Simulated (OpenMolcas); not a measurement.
# C2H5I (iodoethane) at RI-MP2/ANO-R1 (sfX2C, RICD fitting)

Aim: the energy change on altering one bond length of C2H5I (iodoethane) at RI-MP2/ANO-R1 (sfX2C, RICD fitting), from 2 runs. 

The results are computed with OpenMolcas 26.06.

## 1. Starting point

C2H5I: 8 atoms, total charge 0, spin state singlet. SMILES: `CCI`. Geometry: relaxed at PBE0-D4/def2-TZVP.

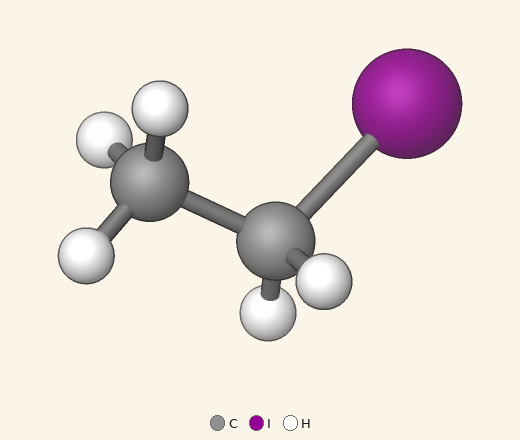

Viewed from a chosen angle; carbon grey, iodine purple, hydrogen white.

## 2. The energy at RI-MP2/ANO-R1 (sfX2C, RICD fitting)

Input file coord.xyz:

```xyz
8

C     -0.500190     0.582180    -0.299820
C      0.252650    -0.633920     0.174030
I      2.115470    -0.115950     1.112190
H     -1.438760     0.268350    -0.769010
H      0.074520     1.146430    -1.035610
H     -0.741840     1.250300     0.527990
H      0.528870    -1.300840    -0.639770
H     -0.290720    -1.196550     0.930020
```

Input file job.input:

```
>>> EXPORT MOLCAS_PRINT=2
&GATEWAY
Coord = coord.xyz
Basis = ANO-R1
Group = NoSym
RICD
&SEWARD
&SCF
PrOrbitals = 1 1
&MBPT2
Frozen = 20
```

Command:

```console
$ export MOLCAS_MEM=1860
$ pymolcas job.input > job.log
```

Output, cut to the lines that bear on the results:

```text
--- Start Module: gateway ---
[...]
--- Stop Module: gateway /rc=_RC_ALL_IS_WELL_ ---
[...]
      Basis functions           96
[...]
--- Start Module: scf ---
[...]
       Convergence after  11 Iterations
[...]
::    Total SCF energy                              -7191.4486929139
[...]
      Total spin, S                                     0.0000000000
[...]
      Total electronic charge=   70.000000
      Total            charge=   -0.000000
[...]
      Dipole Moment (debye):
      Origin of the operator (angstrom)=    1.6904   -0.0973    0.8890
                   X= -1.9081E+00               Y= -3.6670E-01               Z= -9.7188E-01           Total=  2.1726E+00
      Quadrupole Moment (debye*angstrom):
[...]
--- Stop Module: scf /rc=_RC_ALL_IS_WELL_ ---
[...]
--- Start Module: mbpt2 ---
[...]
WARNING!
Default frozen orbitals as non valence orbitals is overwritten by user input.
Default values:  20
[...]
       Reference weight ( Cref**2 )         =        0.83023
::    Total MBPT2 energy                            -7192.2122562281
[...]
--- Stop Module: mbpt2 /rc=_RC_ALL_IS_WELL_ ---
[...]
```

Wall time 15 s (1 thread of Arm Neoverse V1, shared host); peak memory 0.28 GiB.

## 3. The distorted shape at the same level

Input file coord.xyz:

```xyz
8

C     -0.137722    -0.419979    -1.541510
C      0.615118    -1.636079    -1.067660
I      2.477938    -1.118109    -0.129500
H     -1.076292    -0.733809    -2.010700
H      0.436988     0.144271    -2.277300
H     -0.741840     1.250300     0.527990
H      0.891338    -2.302999    -1.881460
H      0.071748    -2.198709    -0.311670
```

Input file job.input:

```
* C2H5I RI-MP2
>>> EXPORT MOLCAS_PRINT=2

&GATEWAY
  Coord = coord.xyz
  Basis = ANO-R1
  Group = NoSym
  RICD

&SEWARD

&SCF
  PrOrbitals = 1 1

&MBPT2
  Frozen = 20
```

Command:

```console
$ export MOLCAS_MEM=1860
$ pymolcas job.input > job.log
```

Output, cut to the lines that bear on the results:

```text
--- Start Module: gateway ---
[...]
--- Stop Module: gateway /rc=_RC_ALL_IS_WELL_ ---
[...]
      Basis functions           96
[...]
--- Start Module: scf ---
[...]
       Convergence after  14 Iterations
[...]
::    Total SCF energy                              -7191.2052149405
[...]
      Total spin, S                                     0.0000000000
[...]
      Total electronic charge=   70.000000
      Total            charge=   -0.000000
[...]
      Dipole Moment (debye):
      Origin of the operator (angstrom)=    2.0505   -1.0929   -0.3446
                   X= -3.4757E-01               Y= -2.8473E+00               Z= -3.1979E+00           Total=  4.2959E+00
      Quadrupole Moment (debye*angstrom):
[...]
--- Stop Module: scf /rc=_RC_ALL_IS_WELL_ ---
[...]
--- Start Module: mbpt2 ---
[...]
WARNING!
Default frozen orbitals as non valence orbitals is overwritten by user input.
Default values:  20
[...]
       Reference weight ( Cref**2 )         =        0.78466
::    Total MBPT2 energy                            -7192.0010607542
[...]
--- Stop Module: mbpt2 /rc=_RC_ALL_IS_WELL_ ---
[...]
```

It took 14 s on 1 thread of Arm Neoverse V1, shared host; peak memory 0.28 GiB.

## 4. Outcome

At RI-MP2/ANO-R1 (sfX2C, RICD fitting), 20 core orbitals frozen:

| quantity | value |
| --- | --- |
| first shape: total energy | -7192.21226 Eh |
| first shape: dipole moment (mean-field density) | 2.17 D |
| first shape: HOMO energy (Hartree–Fock orbitals) | -9.53 eV |
| first shape: LUMO energy (Hartree–Fock orbitals) | 2.98 eV |
| first shape: HOMO–LUMO gap (Hartree–Fock orbitals) | 12.51 eV |
| first shape: correlation energy (20 core orbitals frozen) | -763.6 mEh |
| distorted shape: total energy | -7192.00106 Eh |
| distorted shape: dipole moment (mean-field density) | 4.30 D |
| distorted shape: HOMO energy (Hartree–Fock orbitals) | -8.45 eV |
| distorted shape: LUMO energy (Hartree–Fock orbitals) | -0.78 eV |
| distorted shape: HOMO–LUMO gap (Hartree–Fock orbitals) | 7.66 eV |
| distorted shape: correlation energy (20 core orbitals frozen) | -795.8 mEh |
| energy change with the C1–H6 bond stretched from 1.091 to 2.727 Å | 5.747 eV |

In words: One bond (distorted shape) is far stretched, which a spin-restricted single reference describes badly; perturbation theory on it can break down and give far too much correlation. With the C1–H6 bond stretched from 1.091 to 2.727 Å the energy rises by 5.75 eV (554 kJ/mol). The first shape isn't relaxed at this level, so the change isn't measured from a minimum. A restricted reference can't describe the breaking bond well at this length. Mulliken charges (first shape) of the mean-field density run from -0.21 on C2 to +0.08 on H7. Mulliken charges (distorted shape) of the mean-field density run from -0.24 on H6 to +0.11 on H8; they depend strongly on the basis.
